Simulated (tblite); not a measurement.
Geometry relaxation of C₈H₁₁P (part 1 of 4)

C₈H₁₁P, SMILES C=Cc1[pH]ccc1CC, computed with GFN2-xTB geometry optimisation, gas phase (tblite 0.8.0).

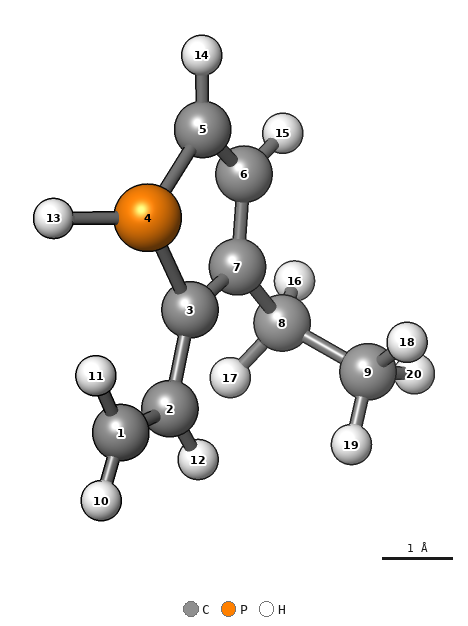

**Figure 1.** The input geometry (ball-and-stick view, seen at an oblique angle; atoms are numbered from 1 in the order of the input). Bond lengths as drawn: C–C 1.31 to 1.52 Å, C–H 1.06 to 1.13 Å, C–P 1.81 to 1.84 Å and H–P 1.47 Å.

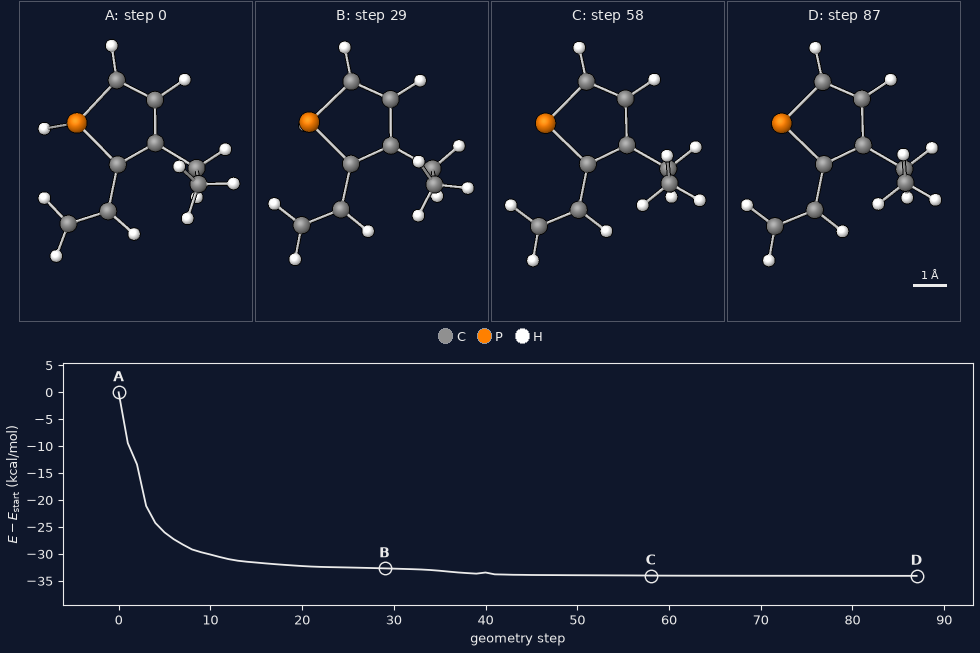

**Figure 2.** Frames of the relaxation (ball-and-stick view, seen at a tilt) above the curves, on which the letters mark them (steps are counted from 0).

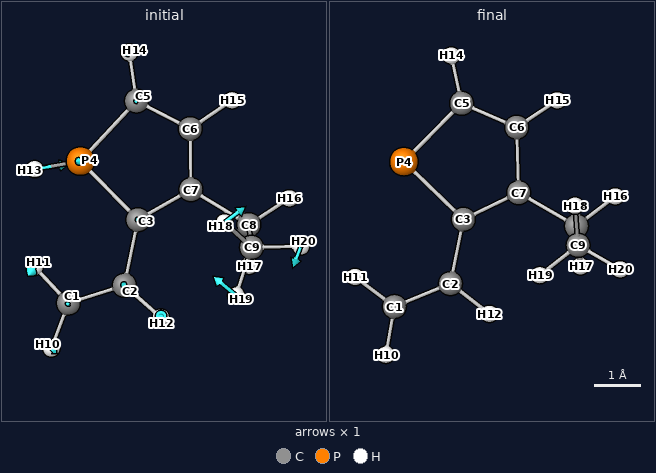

**Figure 3.** Before (left) and after (right) the relaxation, at one scale (ball-and-stick view, seen at a tilt). The teal arrows give the displacements, at true length. H13 moves most after the best rigid fit: 0.81 Å. Largest moves by element: H 0.81 Å, P 0.21 Å, C 0.15 Å. Among the contacts that change: C6–C7 1.343 → 1.439 Å, P4–H13 1.473 → 1.397 Å, C8–C9 1.481 → 1.531 Å, C6–H15 1.121 → 1.080 Å. Among the angles that change: C5–P4–H13 128.8° → 96.7°, C3–P4–H13 122.4° → 96.6°, C8–C9–H18 116.7° → 110.4°. After 87 geometry steps the energy has fallen by 34.0 kcal/mol. The largest force component goes from 4 to 0.007 eV/Å. (Atoms are counted from 1 in the order of the input.)

The input that produced these results follows, with the program's output.

Input file
```
{"job": {"kind": "relax", "xc": "GFN2-xTB", "basis": "xTB"}, "charge": 0, "multiplicity": 1}
C     -2.366300    -1.742200     0.300200
C     -1.120600    -1.427200     0.038100
C     -0.762900    -0.002700    -0.055200
P     -1.985700     1.360500     0.143200
C     -0.697800     2.607900    -0.136100
C      0.458800     1.930300    -0.364100
C      0.424000     0.588800    -0.321500
C      1.670000    -0.256000    -0.552200
C      2.253400    -0.833900     0.680000
H     -2.777600    -2.718100     0.409700
H     -3.084300    -0.902400     0.412100
H     -0.336300    -2.182000    -0.081000
H     -3.343200     1.293000    -0.423800
H     -0.819500     3.684900    -0.148400
H      1.403100     2.499000    -0.565600
H      2.426300     0.291200    -1.102700
H      1.347400    -1.118900    -1.197500
H      2.047400    -0.303000     1.621200
H      1.888400    -1.875300     0.811900
H      3.370200    -0.882900     0.528800
```

The first line tells a small driver script what to run in tblite; the rest is the geometry in Å.

Run as:
```bash
OMP_NUM_THREADS=1 python <driver script> task.json out
```

What the program printed
```
step      E/eV     max force
  0    -684.00724    4.182
  1    -684.41577    1.617
  2    -684.58698    1.507
  3    -684.92143    1.260
  4    -685.05787    1.282
  5    -685.13388    0.743
  6    -685.18857    0.638
  7    -685.23199    0.626
  8    -685.27135    0.462
  9    -685.29373    0.357
 10    -685.31217    0.390
 11    -685.33176    0.403
 12    -685.34930    0.433
 13    -685.36203    0.246
 14    -685.37030    0.203
 15    -685.37674    0.214
 16    -685.38344    0.219
 17    -685.38949    0.192
 18    -685.39498    0.166
 19    -685.40003    0.182
 20    -685.40487    0.189
 21    -685.40888    0.153
 22    -685.41164    0.157
 23    -685.41348    0.106
 24    -685.41494    0.092
 25    -685.41641    0.086
 26    -685.41804    0.131
 27    -685.41977    0.137
 28    -685.42158    0.116
 29    -685.42356    0.106
 30    -685.42571    0.122
 31    -685.42785    0.122
 32    -685.43002    0.128
 33    -685.43273    0.150
 34    -685.43684    0.161
 35    -685.44270    0.208
 36    -685.44977    0.185
 37    -685.45647    0.160
 38    -685.46154    0.160
 39    -685.46599    0.212
 40    -685.45691    0.524
 41    -685.47162    0.140
 42    -685.47318    0.089
 43    -685.47515    0.095
 44    -685.47576    0.061
 45    -685.47678    0.052
 46    -685.47722    0.048
 47    -685.47754    0.040
 48    -685.47788    0.043
 49    -685.47831    0.042
 50    -685.47864    0.039
 51    -685.47892    0.038
 52    -685.47921    0.041
 53    -685.47957    0.041
 54    -685.47991    0.046
 55    -685.48020    0.052
 56    -685.48051    0.045
 57    -685.48093    0.066
 58    -685.48141    0.061
 59    -685.48183    0.041
 60    -685.48212    0.035
 61    -685.48233    0.038
 62    -685.48251    0.037
 63    -685.48263    0.024
 64    -685.48270    0.019
 65    -685.48276    0.018
 66    -685.48284    0.023
 67    -685.48293    0.024
 68    -685.48301    0.021
 69    -685.48306    0.018
 70    -685.48310    0.014
 71    -685.48313    0.014
 72    -685.48315    0.013
 73    -685.48318    0.012
 74    -685.48321    0.012
 75    -685.48325    0.015
 76    -685.48329    0.018
 77    -685.48334    0.019
 78    -685.48340    0.020
 79    -685.48346    0.019
 80    -685.48352    0.017
 81    -685.48358    0.015
 82    -685.48363    0.014
 83    -685.48367    0.015
 84    -685.48371    0.014
 85    -685.48374    0.014
 86    -685.48376    0.012
 87    -685.48378    0.009
```

Trajectory as extended XYZ (Å, eV, eV/Å), 41 of the 88 frames kept, from step=0 to step=87
```
20
Properties=species:S:1:pos:R:3:forces:R:3 step=0 energy=-684.00724
C    -2.3663   -1.7422    0.3002   -1.4200   0.6440   0.1990
C    -1.1206   -1.4272    0.0381    1.0470   1.0340  -0.0890
C    -0.7629   -0.0027   -0.0552   -2.2920  -0.3610  -0.6160
P    -1.9857    1.3605    0.1432    0.6870  -0.1160   1.4960
C    -0.6978    2.6079   -0.1361   -1.6000  -0.3780  -0.9830
C     0.4588    1.9303   -0.3641    1.3280   3.9610  -0.1900
C     0.4240    0.5888   -0.3215    1.7920  -3.3830  -0.2160
C     1.6700   -0.2560   -0.5522   -1.4440  -0.2400  -1.3660
C     2.2534   -0.8339    0.6800    1.5490  -1.3300   1.2720
H    -2.7776   -2.7181    0.4097    0.0430  -0.4060  -0.0090
H    -3.0843   -0.9024    0.4121    0.3810  -0.7480   0.0260
H    -0.3363   -2.1820   -0.0810   -0.3020   0.4200   0.0150
H    -3.3432    1.2930   -0.4238    1.5700   0.2330  -0.2450
H    -0.8195    3.6849   -0.1484   -0.1560  -0.4040   0.0970
H     1.4031    2.4990   -0.5656   -0.8320  -0.6040   0.3750
H     2.4263    0.2912   -1.1027   -0.0810   0.3800  -0.1100
H     1.3474   -1.1189   -1.1975    0.3550   0.7540   0.1980
H     2.0474   -0.3030    1.6212    0.0630   0.0400  -0.5290
H     1.8884   -1.8753    0.8119    0.3200   0.6090   0.1710
H     3.3702   -0.8829    0.5288   -1.0070  -0.1110   0.5040
20
Properties=species:S:1:pos:R:3:forces:R:3 step=2 energy=-684.58698
C    -2.3798   -1.7297    0.3008   -0.3300  -0.3730   0.0500
C    -1.1208   -1.4088    0.0407   -0.0350   0.2360  -0.0300
C    -0.8006   -0.0003   -0.0781    0.0220   0.3480  -0.7350
P    -1.9698    1.3567    0.1894    0.0900  -0.0480   1.4630
C    -0.7306    2.5971   -0.1668   -0.2600  -0.2030  -0.8930
C     0.4715    1.9826   -0.3637   -0.4080  -0.7260   0.1190
C     0.4425    0.5468   -0.3239   -0.3840   0.5930  -0.0320
C     1.6531   -0.2694   -0.5770    0.3440  -0.1200   0.3360
C     2.2828   -0.8604    0.7017   -0.2250   0.0580  -0.2400
H    -2.7758   -2.7276    0.4094    0.1950   0.0510  -0.0240
H    -3.0802   -0.9171    0.4138   -0.2200  -0.1040   0.0930
H    -0.3433   -2.1702   -0.0808   -0.2880   0.4710   0.0210
H    -3.2961    1.2998   -0.4319    1.4660   0.1910  -0.2900
H    -0.8266    3.6745   -0.1455   -0.3470  -0.2710   0.0550
H     1.3947    2.4935   -0.5578    0.1030   0.1920   0.1620
H     2.4214    0.3005   -1.1048   -0.2350   0.1650  -0.0180
H     1.3559   -1.1050   -1.1971    0.0890  -0.1820  -0.3920
H     2.0494   -0.3013    1.6081    0.0610   0.0960  -0.2390
H     1.8966   -1.8643    0.8183    0.1350  -0.1900   0.2940
H     3.3507   -0.8869    0.5424    0.2270  -0.1840   0.3010
20
Properties=species:S:1:pos:R:3:forces:R:3 step=4 energy=-685.05787
C    -2.3885   -1.7358    0.2991   -1.1280  -0.2740   0.2770
C    -1.1559   -1.3747    0.0437    1.0990   0.2130  -0.6250
C    -0.8315    0.0284   -0.1584    0.0670  -0.3200   0.5660
P    -1.9476    1.3520    0.3571   -0.0580   0.2670  -0.0250
C    -0.7794    2.5680   -0.2681    0.3040   0.0470   0.4920
C     0.4465    1.9747   -0.3559    0.2130   0.4230  -0.4180
C     0.4258    0.5539   -0.3296    0.2960  -0.7510  -0.2020
C     1.6651   -0.2915   -0.5749   -0.4870   0.5500   0.0260
C     2.2898   -0.8779    0.6999   -0.3240   0.3130  -0.3000
H    -2.7601   -2.7411    0.4087    0.2090   0.0210   0.0520
H    -3.1008   -0.9381    0.4243   -0.3980  -0.0550   0.0450
H    -0.3702   -2.1208   -0.0797   -0.1230   0.2930  -0.0290
H    -3.1211    1.3228   -0.4646    0.8040   0.0720  -0.0860
H    -0.8651    3.6405   -0.1396   -0.2840  -0.1930  -0.1890
H     1.3928    2.5043   -0.5360   -0.5910  -0.1590   0.1470
H     2.3962    0.3232   -1.1072   -0.0350   0.0010   0.0870
H     1.3727   -1.1064   -1.2303    0.0840  -0.1180  -0.1870
H     2.0558   -0.2898    1.5765   -0.0620   0.1990   0.1050
H     1.9149   -1.8735    0.8510   -0.0620  -0.3840   0.2100
H     3.3555   -0.9075    0.5812    0.4780  -0.1460   0.0520
20
Properties=species:S:1:pos:R:3:forces:R:3 step=7 energy=-685.23199
C    -2.4139   -1.7347    0.3050    0.2500   0.1310  -0.1030
C    -1.1655   -1.3632    0.0128   -0.5800  -0.1370   0.1930
C    -0.8312    0.0259   -0.1308    0.0630   0.1110   0.3800
P    -1.9318    1.3673    0.4099    0.1760  -0.1180   0.0220
C    -0.7720    2.5574   -0.2514    0.0370   0.0680   0.4480
C     0.4400    1.9724   -0.3846   -0.1140  -0.4190  -0.0050
C     0.4229    0.5316   -0.3459   -0.2590   0.3530   0.0200
C     1.6458   -0.2797   -0.5859    0.3190  -0.4260  -0.1480
C     2.2806   -0.8728    0.6876    0.1870  -0.1560   0.1670
H    -2.7394   -2.7528    0.4146    0.0690  -0.0150   0.0310
H    -3.1474   -0.9519    0.4329   -0.1840  -0.1590   0.0330
H    -0.3773   -2.0895   -0.0871    0.0770  -0.0920  -0.1590
H    -2.9908    1.3379   -0.4900    0.1230   0.0330  -0.3230
H    -0.9053    3.6190   -0.1561   -0.1120   0.1310  -0.1250
H     1.3584    2.5052   -0.5223    0.2220   0.1750  -0.1860
H     2.3845    0.3348   -1.1007    0.0290   0.0910   0.0110
H     1.3891   -1.1092   -1.2543    0.0850   0.0830  -0.0280
H     2.0530   -0.2706    1.5680   -0.0190   0.0170  -0.1280
H     1.9199   -1.8909    0.8771    0.0190   0.3120  -0.0320
H     3.3754   -0.9254    0.5982   -0.3880   0.0190  -0.0670
20
Properties=species:S:1:pos:R:3:forces:R:3 step=9 energy=-685.29373
C    -2.4284   -1.7315    0.3053    0.0020  -0.0780  -0.0400
C    -1.1874   -1.3632    0.0047    0.0220   0.0560   0.3520
C    -0.8277    0.0257   -0.0854    0.0480  -0.0230  -0.0260
P    -1.9173    1.3696    0.4361   -0.2180  -0.1280   0.1890
C    -0.7600    2.5565   -0.2069   -0.0220   0.1130   0.1360
C     0.4352    1.9594   -0.4028    0.1310   0.1050   0.2070
C     0.4158    0.5257   -0.3548    0.0850  -0.0090   0.1350
C     1.6492   -0.2897   -0.5964    0.1600  -0.0810   0.0790
C     2.2811   -0.8748    0.6886   -0.0540   0.0460  -0.0210
H    -2.7226   -2.7582    0.4198   -0.0460  -0.0470  -0.0230
H    -3.1862   -0.9705    0.4398   -0.0280  -0.1570   0.0310
H    -0.3796   -2.0770   -0.1022   -0.1780  -0.0530  -0.1360
H    -2.9128    1.3478   -0.5257   -0.0110   0.0070  -0.2890
H    -0.9344    3.6168   -0.1743    0.0500   0.0740  -0.0110
H     1.3476    2.5130   -0.5280    0.1800   0.0130  -0.2960
H     2.3812    0.3459   -1.0960    0.0440   0.0180  -0.0020
H     1.4030   -1.1091   -1.2716    0.0610  -0.0490  -0.0870
H     2.0497   -0.2581    1.5562   -0.0100   0.0290  -0.0860
H     1.9216   -1.8836    0.8896   -0.0990   0.1160  -0.0170
H     3.3668   -0.9341    0.6012   -0.1180   0.0460  -0.0950
20
Properties=species:S:1:pos:R:3:forces:R:3 step=11 energy=-685.33176
C    -2.4382   -1.7353    0.3034   -0.1500  -0.1450   0.0930
C    -1.1978   -1.3607    0.0252    0.3380   0.0940   0.1280
C    -0.8206    0.0248   -0.0549    0.0240  -0.0130  -0.1020
P    -1.9239    1.3629    0.4590   -0.2120   0.0680  -0.0280
C    -0.7491    2.5607   -0.1644   -0.0630   0.0330  -0.0080
C     0.4382    1.9597   -0.3977    0.2410   0.2550   0.1990
C     0.4181    0.5222   -0.3495    0.1960  -0.1130   0.1510
C     1.6604   -0.3003   -0.6001   -0.2370   0.3060  -0.0160
C     2.2780   -0.8729    0.6881   -0.1410   0.1150  -0.1240
H    -2.7159   -2.7652    0.4210   -0.0770  -0.1010  -0.0760
H    -3.2125   -0.9939    0.4464    0.0170  -0.0800   0.0420
H    -0.3940   -2.0750   -0.1221   -0.2110  -0.0450  -0.0240
H    -2.8678    1.3540   -0.5690    0.1110  -0.0010  -0.1000
H    -0.9479    3.6226   -0.1866    0.1320  -0.1220   0.0920
H     1.3542    2.5183   -0.5556   -0.0980  -0.1630  -0.2330
H     2.3834    0.3534   -1.0929    0.0450  -0.0560   0.0120
H     1.4168   -1.1117   -1.2874    0.0680  -0.0250  -0.0220
H     2.0464   -0.2473    1.5437   -0.0190   0.1140   0.0330
H     1.9139   -1.8701    0.8956   -0.1840  -0.1300   0.0370
H     3.3531   -0.9357    0.5948    0.2190   0.0090  -0.0540
20
Properties=species:S:1:pos:R:3:forces:R:3 step=13 energy=-685.36203
C    -2.4438   -1.7442    0.3056    0.0250  -0.0380   0.1290
C    -1.1970   -1.3565    0.0539    0.0190  -0.0190  -0.1190
C    -0.8132    0.0264   -0.0375   -0.0230   0.0530   0.0340
P    -1.9398    1.3601    0.4708    0.0590   0.1270  -0.1980
C    -0.7411    2.5630   -0.1324   -0.0480  -0.0280  -0.0660
C     0.4469    1.9688   -0.3772    0.0960  -0.0200   0.0490
C     0.4266    0.5234   -0.3339   -0.0800   0.0530   0.0800
C     1.6603   -0.2965   -0.6053   -0.1590   0.1820  -0.0450
C     2.2710   -0.8674    0.6830    0.0060   0.0020  -0.0190
H    -2.7171   -2.7774    0.4163   -0.0200  -0.0680  -0.1080
H    -3.2295   -1.0172    0.4542    0.0330  -0.0180   0.0640
H    -0.4163   -2.0802   -0.1390   -0.0360  -0.0730   0.0780
H    -2.8337    1.3580   -0.6093    0.1710   0.0030  -0.0040
H    -0.9476    3.6230   -0.1887    0.1220  -0.1410   0.1520
H     1.3600    2.5150   -0.5946   -0.1820  -0.1310  -0.0880
H     2.3890    0.3558   -1.0905    0.0260  -0.0170  -0.0100
H     1.4313   -1.1128   -1.2985    0.0040   0.1010   0.0630
H     2.0430   -0.2331    1.5350    0.0150   0.0800   0.0020
H     1.8962   -1.8626    0.8999   -0.1170  -0.0220   0.0040
H     3.3496   -0.9349    0.5851    0.0880  -0.0260   0.0030
```

The GFN2-xTB geometry optimisation behind this (20 atoms in its input) took 0.57 s (wall time) on one thread of Arm Neoverse V2, with a peak memory of 0.18 GiB. The host was shared with other jobs.
